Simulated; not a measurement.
# Molecular dynamics of CH4Zn (part 3 of 5)

The same run, continued: CH4Zn, SMILES [CH3][ZnH]; RKS revPBE-D4/def2-SVP. It belongs to a series of runs on one base structure; here: dynamics from the start.

Geometry of the input (Å):
```
C  -0.1637  -0.4135  -0.5648
Zn 0.3083  0.6996  0.9736
H  0.6391  -1.1451  -0.8000
H  -1.0948  -0.9909  -0.3786
H  -0.3306  0.2003  -1.4761
H  0.6837  1.5857  2.1997
```

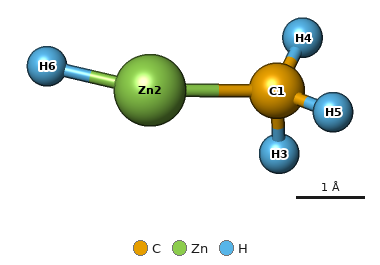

**Figure 1.** The geometry at step 51 of the log (ball-and-stick view, seen at a tilt; atoms are numbered from 1 in the order of the input).

### Trajectory as extended XYZ, continued
```
6
Properties=species:S:1:pos:R:3:forces:R:3 step=25 time_fs=12.5 energy=-49509.89448 temperature=577.9
C    -0.1549   -0.4621   -0.5464   -0.8156   1.3515   1.9171
Zn    0.2949    0.7052    0.9299    0.0594  -0.1136   0.3568
H     0.6411   -1.1317   -0.6726    1.5888  -1.3555  -0.9810
H    -1.0143   -0.9850   -0.1595   -0.8677  -0.8646   0.4255
H    -0.5402    0.1219   -1.3403   -0.0580   0.6612  -1.8825
H     0.5866    1.3733    2.2852    0.0931   0.3210   0.1641
6
Properties=species:S:1:pos:R:3:forces:R:3 step=26 time_fs=13.0 energy=-49509.89839 temperature=628.7
C    -0.1564   -0.4628   -0.5479   -0.9959   1.6926   1.6217
Zn    0.2934    0.7056    0.9282    0.0328  -0.0862   0.4249
H     0.6465   -1.1177   -0.6730    1.7534  -1.4741  -1.0048
H    -1.0046   -0.9959   -0.1566   -0.9234  -0.9028   0.4590
H    -0.5515    0.1114   -1.3553    0.0431   0.4757  -1.5912
H     0.5727    1.3537    2.3034    0.0900   0.2948   0.0905
6
Properties=species:S:1:pos:R:3:forces:R:3 step=28 time_fs=14.0 energy=-49509.95525 temperature=729.0
C    -0.1609   -0.4643   -0.5475   -0.9563   1.9327   0.6280
Zn    0.2914    0.7062    0.9248   -0.0343  -0.0193   0.5782
H     0.6703   -1.1012   -0.6728    1.4050  -1.1885  -0.9261
H    -0.9912   -1.0204   -0.1490   -0.8962  -0.8864   0.4351
H    -0.5706    0.0947   -1.3972    0.3868  -0.0866  -0.6592
H     0.5401    1.3187    2.3370    0.0949   0.2481  -0.0560
6
Properties=species:S:1:pos:R:3:forces:R:3 step=29 time_fs=14.5 energy=-49509.98933 temperature=727.3
C    -0.1653   -0.4647   -0.5458   -0.7388   1.7372   0.1172
Zn    0.2907    0.7062    0.9231   -0.0736   0.0042   0.6523
H     0.6881   -1.0957   -0.6775    0.9288  -0.8378  -0.8295
H    -0.9873   -1.0380   -0.1430   -0.7614  -0.7955   0.3564
H    -0.5814    0.0873   -1.4188    0.5410  -0.3436  -0.1805
H     0.5243    1.2997    2.3522    0.1039   0.2356  -0.1159
6
Properties=species:S:1:pos:R:3:forces:R:3 step=31 time_fs=15.5 energy=-49510.00678 temperature=653.3
C    -0.1730   -0.4641   -0.5410   -0.4475   1.0997  -0.7502
Zn    0.2899    0.7069    0.9198   -0.1508   0.0376   0.8157
H     0.7215   -1.0917   -0.6894   -0.0122  -0.1866  -0.6201
H    -0.9859   -1.0785   -0.1380   -0.3270  -0.4653   0.1521
H    -0.6039    0.0664   -1.4614    0.8143  -0.7024   0.6442
H     0.4954    1.2611    2.3817    0.1232   0.2170  -0.2417
6
Properties=species:S:1:pos:R:3:forces:R:3 step=32 time_fs=16.0 energy=-49509.98845 temperature=577.6
C    -0.1757   -0.4640   -0.5383   -0.3389   0.7789  -1.1666
Zn    0.2897    0.7073    0.9185   -0.1833   0.0462   0.9005
H     0.7368   -1.0928   -0.6966   -0.4237   0.0776  -0.5017
H    -0.9895   -1.0968   -0.1429   -0.1090  -0.2939   0.0678
H    -0.6089    0.0548   -1.4844    0.9252  -0.8165   1.0115
H     0.4845    1.2433    2.3958    0.1297   0.2076  -0.3115
6
Properties=species:S:1:pos:R:3:forces:R:3 step=33 time_fs=16.5 energy=-49509.95935 temperature=435.3
C    -0.1778   -0.4628   -0.5368   -0.2459   0.4445  -1.4906
Zn    0.2893    0.7078    0.9178   -0.2113   0.0514   0.9691
H     0.7522   -1.0922   -0.7035   -0.7831   0.2940  -0.3871
H    -0.9941   -1.1129   -0.1493    0.1129  -0.1186  -0.0139
H    -0.6102    0.0432   -1.5060    0.9928  -0.8715   1.2941
H     0.4763    1.2272    2.4083    0.1347   0.2002  -0.3716
6
Properties=species:S:1:pos:R:3:forces:R:3 step=35 time_fs=17.5 energy=-49509.91172 temperature=457.8
C    -0.1836   -0.4599   -0.5355    0.0025  -0.1674  -1.8757
Zn    0.2876    0.7089    0.9169   -0.2759   0.0462   1.0560
H     0.7759   -1.0850   -0.7176   -1.2451   0.5562  -0.1811
H    -0.9956   -1.1487   -0.1645    0.4220   0.1909  -0.1259
H    -0.5987    0.0141   -1.5404    0.9477  -0.8164   1.5866
H     0.4601    1.2036    2.4269    0.1489   0.1904  -0.4599
6
Properties=species:S:1:pos:R:3:forces:R:3 step=36 time_fs=18.0 energy=-49509.89458 temperature=521.3
C    -0.1872   -0.4581   -0.5354    0.1747  -0.4166  -2.0209
Zn    0.2866    0.7099    0.9162   -0.3109   0.0416   1.1016
H     0.7838   -1.0794   -0.7260   -1.3806   0.6330  -0.0840
H    -0.9923   -1.1669   -0.1756    0.4838   0.2949  -0.1322
H    -0.5896   -0.0029   -1.5541    0.8763  -0.7358   1.6458
H     0.4509    1.1943    2.4358    0.1568   0.1829  -0.5102
6
Properties=species:S:1:pos:R:3:forces:R:3 step=38 time_fs=19.0 energy=-49509.89541 temperature=559.4
C    -0.1950   -0.4576   -0.5364    0.5266  -0.6383  -2.1135
Zn    0.2826    0.7110    0.9151   -0.3768  -0.0025   1.1218
H     0.7914   -1.0601   -0.7386   -1.4145   0.6123   0.0566
H    -0.9792   -1.1970   -0.1982    0.4290   0.3282  -0.0586
H    -0.5686   -0.0420   -1.5703    0.6651  -0.4900   1.5501
H     0.4385    1.1710    2.4481    0.1707   0.1903  -0.5564
6
Properties=species:S:1:pos:R:3:forces:R:3 step=39 time_fs=19.5 energy=-49509.91884 temperature=642.5
C    -0.1991   -0.4582   -0.5375    0.7477  -0.5564  -2.0235
Zn    0.2799    0.7117    0.9145   -0.4106  -0.0302   1.1032
H     0.7904   -1.0430   -0.7412   -1.2797   0.4881   0.0988
H    -0.9690   -1.2068   -0.2108    0.2808   0.2219   0.0186
H    -0.5496   -0.0610   -1.5729    0.4847  -0.3227   1.3583
H     0.4351    1.1618    2.4504    0.1771   0.1992  -0.5555
6
Properties=species:S:1:pos:R:3:forces:R:3 step=41 time_fs=20.5 energy=-49509.94747 temperature=546.6
C    -0.2084   -0.4603   -0.5396    1.0431  -0.3198  -1.7414
Zn    0.2745    0.7130    0.9136   -0.4774  -0.0859   1.0357
H     0.7800   -1.0120   -0.7426   -0.8687   0.1974   0.1443
H    -0.9504   -1.2262   -0.2377   -0.0320  -0.0159   0.1875
H    -0.5160   -0.0985   -1.5758    0.1484   0.0117   0.9126
H     0.4339    1.1530    2.4495    0.1866   0.2124  -0.5387
6
Properties=species:S:1:pos:R:3:forces:R:3 step=42 time_fs=21.0 energy=-49509.94879 temperature=560.5
C    -0.2124   -0.4619   -0.5401    1.1530  -0.1060  -1.6235
Zn    0.2713    0.7141    0.9134   -0.5079  -0.1316   0.9683
H     0.7730   -0.9977   -0.7439   -0.6204   0.0413   0.1584
H    -0.9414   -1.2332   -0.2529   -0.2281  -0.1973   0.2958
H    -0.5023   -0.1144   -1.5760    0.0109   0.1612   0.6962
H     0.4354    1.1478    2.4453    0.1925   0.2324  -0.4952
6
Properties=species:S:1:pos:R:3:forces:R:3 step=44 time_fs=22.0 energy=-49509.92360 temperature=541.7
C    -0.2194   -0.4656   -0.5408    1.3930   0.3290  -1.5005
Zn    0.2650    0.7160    0.9135   -0.5484  -0.2569   0.7632
H     0.7607   -0.9750   -0.7567   -0.1827  -0.1886   0.2274
H    -0.9184   -1.2505   -0.2794   -0.6275  -0.5778   0.4851
H    -0.4789   -0.1435   -1.5791   -0.2371   0.4013   0.3712
H     0.4468    1.1350    2.4305    0.2027   0.2931  -0.3464
6
Properties=species:S:1:pos:R:3:forces:R:3 step=45 time_fs=22.5 energy=-49509.89894 temperature=528.7
C    -0.2224   -0.4686   -0.5406    1.5482   0.5172  -1.5108
Zn    0.2618    0.7170    0.9135   -0.5554  -0.3201   0.6727
H     0.7579   -0.9676   -0.7639   -0.0584  -0.2455   0.2838
H    -0.9073   -1.2599   -0.2899   -0.8005  -0.7611   0.5632
H    -0.4682   -0.1593   -1.5826   -0.3358   0.4898   0.2798
H     0.4569    1.1268    2.4249    0.2019   0.3197  -0.2887
6
Properties=species:S:1:pos:R:3:forces:R:3 step=47 time_fs=23.5 energy=-49509.85474 temperature=435.6
C    -0.2259   -0.4751   -0.5389    1.7049   0.5522  -1.4412
Zn    0.2556    0.7196    0.9136   -0.5433  -0.4316   0.6031
H     0.7621   -0.9539   -0.7752    0.0131  -0.2718   0.4006
H    -0.8891   -1.2874   -0.3074   -0.8567  -0.8255   0.6087
H    -0.4500   -0.1835   -1.5842   -0.5018   0.6210   0.0882
H     0.4838    1.1032    2.4238    0.1839   0.3556  -0.2595
6
Properties=species:S:1:pos:R:3:forces:R:3 step=48 time_fs=24.0 energy=-49509.83760 temperature=379.0
C    -0.2266   -0.4772   -0.5377    1.7812   0.4165  -1.2376
Zn    0.2529    0.7210    0.9139   -0.5393  -0.4875   0.5811
H     0.7667   -0.9490   -0.7772   -0.0122  -0.2452   0.4442
H    -0.8802   -1.3020   -0.3144   -0.8158  -0.7633   0.6038
H    -0.4419   -0.1896   -1.5778   -0.5939   0.7006  -0.1553
H     0.4934    1.0888    2.4238    0.1800   0.3789  -0.2362
6
Properties=species:S:1:pos:R:3:forces:R:3 step=50 time_fs=25.0 energy=-49509.80806 temperature=476.2
C    -0.2262   -0.4815   -0.5356    1.7984  -0.1540  -0.6642
Zn    0.2480    0.7239    0.9135   -0.5225  -0.5837   0.5934
H     0.7781   -0.9453   -0.7746   -0.0976  -0.1526   0.5071
H    -0.8631   -1.3396   -0.3260   -0.5688  -0.3569   0.5082
H    -0.4220   -0.1939   -1.5618   -0.7765   0.8339  -0.7155
H     0.5101    1.0642    2.4261    0.1670   0.4133  -0.2290
6
Properties=species:S:1:pos:R:3:forces:R:3 step=51 time_fs=25.5 energy=-49509.78642 temperature=397.4
C    -0.2258   -0.4836   -0.5336    1.7639  -0.4371  -0.4067
Zn    0.2457    0.7253    0.9131   -0.5117  -0.6163   0.6315
H     0.7827   -0.9434   -0.7697   -0.0923  -0.1163   0.5189
H    -0.8511   -1.3604   -0.3302   -0.4651  -0.1388   0.4638
H    -0.4120   -0.1965   -1.5546   -0.8531   0.8837  -0.9611
H     0.5173    1.0528    2.4288    0.1583   0.4248  -0.2463
6
Properties=species:S:1:pos:R:3:forces:R:3 step=52 time_fs=26.0 energy=-49509.76065 temperature=535.7
C    -0.2245   -0.4862   -0.5319    1.6137  -0.7279  -0.1940
Zn    0.2434    0.7270    0.9126   -0.5053  -0.6455   0.6653
H     0.7861   -0.9388   -0.7661   -0.0180  -0.1226   0.5275
H    -0.8396   -1.3834   -0.3347   -0.3191   0.1334   0.4184
H    -0.4027   -0.2044   -1.5508   -0.9197   0.9305  -1.1461
H     0.5232    1.0432    2.4319    0.1484   0.4321  -0.2711
6
Properties=species:S:1:pos:R:3:forces:R:3 step=54 time_fs=27.0 energy=-49509.72789 temperature=445.9
C    -0.2202   -0.4924   -0.5275    1.1139  -1.0600  -0.5190
Zn    0.2383    0.7307    0.9116   -0.4755  -0.6863   0.7694
H     0.7925   -0.9270   -0.7602    0.1678  -0.1701   0.5213
H    -0.8200   -1.4279   -0.3432   -0.0302   0.6786   0.3348
H    -0.3912   -0.2158   -1.5613   -0.8912   0.8001  -0.7469
H     0.5396    1.0246    2.4411    0.1152   0.4377  -0.3596
6
Properties=species:S:1:pos:R:3:forces:R:3 step=55 time_fs=27.5 energy=-49509.71776 temperature=419.3
C    -0.2175   -0.4960   -0.5259    0.7897  -0.9844  -0.9466
Zn    0.2361    0.7324    0.9111   -0.4640  -0.7014   0.8111
H     0.7930   -0.9190   -0.7560    0.3570  -0.2415   0.4821
H    -0.8101   -1.4445   -0.3459    0.0366   0.8417   0.3046
H    -0.3874   -0.2169   -1.5750   -0.8191   0.6451  -0.2533
H     0.5473    1.0158    2.4450    0.0997   0.4406  -0.3978
6
Properties=species:S:1:pos:R:3:forces:R:3 step=57 time_fs=28.5 energy=-49509.68137 temperature=422.0
C    -0.2112   -0.5037   -0.5246    0.3001  -0.4516  -1.9090
Zn    0.2321    0.7354    0.9110   -0.4539  -0.7577   0.7983
H     0.7945   -0.9007   -0.7534    0.7601  -0.3973   0.3998
H    -0.7862   -1.4638   -0.3506   -0.0156   0.8623   0.2709
H    -0.3782   -0.2096   -1.6112   -0.6732   0.2838   0.8428
H     0.5608    0.9992    2.4463    0.0825   0.4605  -0.4027
6
Properties=species:S:1:pos:R:3:forces:R:3 step=58 time_fs=29.0 energy=-49509.66043 temperature=516.2
C    -0.2077   -0.5078   -0.5243    0.2701  -0.1089  -2.3848
Zn    0.2301    0.7370    0.9111   -0.4620  -0.7977   0.7368
H     0.8027   -0.8927   -0.7484    0.7690  -0.4019   0.3598
H    -0.7736   -1.4677   -0.3504   -0.0960   0.7596   0.2555
H    -0.3768   -0.1997   -1.6309   -0.5693   0.0655   1.3803
H     0.5661    0.9900    2.4414    0.0881   0.4834  -0.3476
6
Properties=species:S:1:pos:R:3:forces:R:3 step=60 time_fs=30.0 energy=-49509.60636 temperature=589.0
C    -0.2006   -0.5160   -0.5263    0.6057   0.3196  -3.0007
Zn    0.2263    0.7396    0.9107   -0.4708  -0.8747   0.6187
H     0.8337   -0.8845   -0.7280    0.3760  -0.2196   0.2876
H    -0.7396   -1.4825   -0.3411   -0.2470   0.6415   0.1683
H    -0.3772   -0.1731   -1.6655   -0.3585  -0.3856   2.1776
H     0.5803    0.9764    2.4309    0.0945   0.5188  -0.2515
6
Properties=species:S:1:pos:R:3:forces:R:3 step=61 time_fs=30.5 energy=-49509.57643 temperature=614.4
C    -0.1969   -0.5190   -0.5278    0.7581   0.3191  -3.0774
Zn    0.2244    0.7406    0.9108   -0.4658  -0.9115   0.5738
H     0.8491   -0.8856   -0.7152    0.1588  -0.0856   0.2325
H    -0.7181   -1.4965   -0.3311   -0.2773   0.7367   0.0854
H    -0.3803   -0.1571   -1.6748   -0.2690  -0.5929   2.3965
H     0.5882    0.9704    2.4264    0.0952   0.5341  -0.2108
6
Properties=species:S:1:pos:R:3:forces:R:3 step=63 time_fs=31.5 energy=-49509.56535 temperature=630.5
C    -0.1884   -0.5245   -0.5312    1.1629   0.0980  -2.7767
Zn    0.2207    0.7419    0.9104   -0.4510  -0.9762   0.5312
H     0.8836   -0.8927   -0.6867   -0.3344   0.2099   0.1122
H    -0.6731   -1.5255   -0.3125   -0.3265   0.9701  -0.0626
H    -0.3874   -0.1310   -1.6634   -0.1454  -0.8575   2.3557
H     0.5963    0.9643    2.4204    0.0944   0.5557  -0.1598
6
Properties=species:S:1:pos:R:3:forces:R:3 step=64 time_fs=32.0 energy=-49509.58023 temperature=666.0
C    -0.1835   -0.5270   -0.5346    1.3287  -0.1118  -2.3772
Zn    0.2189    0.7425    0.9106   -0.4470  -1.0098   0.5102
H     0.9010   -0.8957   -0.6683   -0.5517   0.3274   0.0308
H    -0.6556   -1.5392   -0.3038   -0.3046   1.1492  -0.1503
H    -0.3882   -0.1203   -1.6467   -0.1186  -0.9177   2.1268
H     0.5997    0.9627    2.4183    0.0931   0.5627  -0.1403
6
Properties=species:S:1:pos:R:3:forces:R:3 step=66 time_fs=33.0 energy=-49509.60429 temperature=677.5
C    -0.1741   -0.5315   -0.5441    1.6412  -0.6795  -1.0993
Zn    0.2162    0.7436    0.9112   -0.4530  -1.0696   0.5225
H     0.9330   -0.8964   -0.6221   -0.8850   0.4891  -0.1814
H    -0.6273   -1.5658   -0.2936   -0.2301   1.5326  -0.3132
H    -0.3829   -0.1073   -1.6005   -0.1539  -0.8326   1.2406
H     0.6026    0.9585    2.4226    0.0809   0.5601  -0.1692
6
Properties=species:S:1:pos:R:3:forces:R:3 step=67 time_fs=33.5 energy=-49509.59926 temperature=653.8
C    -0.1694   -0.5348   -0.5492    1.8656  -0.8875  -0.3541
Zn    0.2155    0.7444    0.9115   -0.4695  -1.1046   0.5172
H     0.9492   -0.8936   -0.5981   -1.0413   0.5436  -0.2987
H    -0.6137   -1.5741   -0.2917   -0.2372   1.5971  -0.3578
H    -0.3797   -0.1037   -1.5769   -0.1971  -0.7078   0.6738
H     0.6010    0.9559    2.4255    0.0796   0.5593  -0.1803
6
Properties=species:S:1:pos:R:3:forces:R:3 step=68 time_fs=34.0 energy=-49509.59034 temperature=515.1
C    -0.1641   -0.5374   -0.5543    2.1336  -1.0750   0.4440
Zn    0.2148    0.7449    0.9116   -0.4775  -1.1275   0.5046
H     0.9641   -0.8921   -0.5785   -1.1844   0.5970  -0.4050
H    -0.6007   -1.5754   -0.2887   -0.2812   1.5594  -0.3787
H    -0.3777   -0.1028   -1.5535   -0.2687  -0.5108   0.0188
H     0.5991    0.9571    2.4266    0.0781   0.5568  -0.1837
6
Properties=species:S:1:pos:R:3:forces:R:3 step=70 time_fs=35.0 energy=-49509.56717 temperature=530.5
C    -0.1511   -0.5419   -0.5629    2.7052  -1.1215   1.8883
Zn    0.2128    0.7463    0.9114   -0.4938  -1.1620   0.4061
H     0.9859   -0.8946   -0.5430   -1.3190   0.6878  -0.6129
H    -0.5747   -1.5573   -0.2908   -0.5551   1.0299  -0.2530
H    -0.3758   -0.1113   -1.5158   -0.4248   0.0046  -1.3067
H     0.5974    0.9667    2.4194    0.0876   0.5611  -0.1218
6
Properties=species:S:1:pos:R:3:forces:R:3 step=71 time_fs=35.5 energy=-49509.55219 temperature=460.4
C    -0.1438   -0.5451   -0.5659    3.0055  -0.9016   2.3797
Zn    0.2116    0.7472    0.9117   -0.4958  -1.1793   0.3522
H     0.9950   -0.8944   -0.5321   -1.3453   0.6991  -0.6770
H    -0.5642   -1.5422   -0.2942   -0.7497   0.5746  -0.1252
H    -0.3732   -0.1177   -1.5031   -0.5049   0.2432  -1.8377
H     0.5969    0.9714    2.4162    0.0901   0.5640  -0.0921
6
Properties=species:S:1:pos:R:3:forces:R:3 step=73 time_fs=36.5 energy=-49509.54984 temperature=626.9
C    -0.1264   -0.5538   -0.5697    3.4446   0.4301   2.3372
Zn    0.2088    0.7487    0.9131   -0.4756  -1.2019   0.2669
H     1.0065   -0.8884   -0.5229   -1.2223   0.6267  -0.7600
H    -0.5474   -1.5015   -0.3054   -1.3335  -0.8368   0.3117
H    -0.3788   -0.1303   -1.4948   -0.4938   0.4163  -2.0954
H     0.6046    0.9800    2.4112    0.0805   0.5655  -0.0605
6
Properties=species:S:1:pos:R:3:forces:R:3 step=74 time_fs=37.0 energy=-49509.55640 temperature=604.8
C    -0.1169   -0.5584   -0.5704    3.4945   1.2661   1.9744
Zn    0.2067    0.7493    0.9140   -0.4601  -1.2049   0.2418
H     1.0080   -0.8828   -0.5213   -1.0579   0.5399  -0.7771
H    -0.5439   -1.4840   -0.3140   -1.6328  -1.5437   0.5368
H    -0.3812   -0.1335   -1.4963   -0.4145   0.3793  -1.9200
H     0.6106    0.9876    2.4086    0.0709   0.5632  -0.0560
6
Properties=species:S:1:pos:R:3:forces:R:3 step=76 time_fs=38.0 energy=-49509.60952 temperature=774.5
C    -0.0966   -0.5660   -0.5678    2.8635   2.7287   0.8089
Zn    0.2014    0.7500    0.9155   -0.4106  -1.1667   0.2806
H     0.9991   -0.8636   -0.5295   -0.3311   0.2371  -0.7413
H    -0.5403   -1.4638   -0.3307   -2.0150  -2.4611   0.8474
H    -0.3866   -0.1469   -1.5144   -0.1373   0.1213  -1.0755
H     0.6221    1.0072    2.4087    0.0304   0.5406  -0.1201
6
Properties=species:S:1:pos:R:3:forces:R:3 step=77 time_fs=38.5 energy=-49509.64842 temperature=782.4
C    -0.0852   -0.5695   -0.5657    2.0814   3.1260   0.1316
Zn    0.1984    0.7497    0.9163   -0.3847  -1.1376   0.3135
H     0.9930   -0.8520   -0.5336    0.1948   0.0383  -0.7247
H    -0.5420   -1.4624   -0.3330   -1.9738  -2.4440   0.8569
H    -0.3905   -0.1497   -1.5299    0.0719  -0.1132  -0.4257
H     0.6249    1.0133    2.4101    0.0104   0.5306  -0.1516
```

Cost: the revPBE-D4/def2-SVP dynamics run behind this (6 atoms in its input) needed 3.7 min on one thread of Arm Neoverse V2. Launch command: `dft run input.yaml --threads 1 --pin off --max-ram 2048MiB --backend cpu --events-out ev --progress --plain --runs-dir out`. The host was shared with other jobs. The program was a development build.
